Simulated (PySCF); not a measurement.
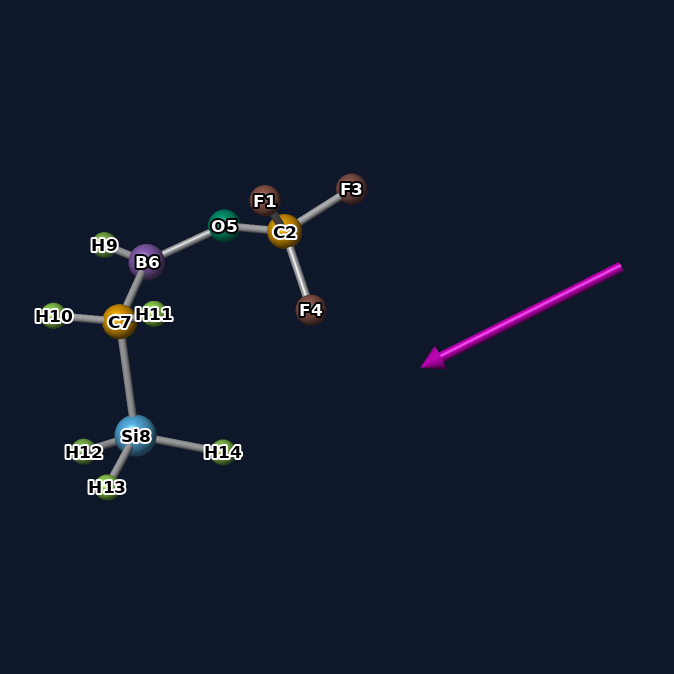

The arrow beside the molecule shows the direction of the dipole moment, from the negative to the positive end (its length means nothing). Computed geometry: GFN2-xTB optimisation. No frequency run is at hand to confirm it as a minimum. Properties computed with PBE0/pcSseg-1, gas phase (PySCF 2.14.0).

> Estimate the dipole moment.

2.11 D; it points from the side of F3 to the side of H12, H13 (the outermost atoms at the two ends).

The geometry is semi-empirical. Around B, Si such bond lengths and angles can be off by a tenth of an ångström or more and by several degrees, and values that hang on the shape move with them.

The PBE0/pcSseg-1 NMR shielding run behind this (14 atoms in its input) took 27 s of wall time on one thread of Arm Neoverse V1, with a peak memory of 0.78 GiB. The host was shared with other jobs, which can slow a run.
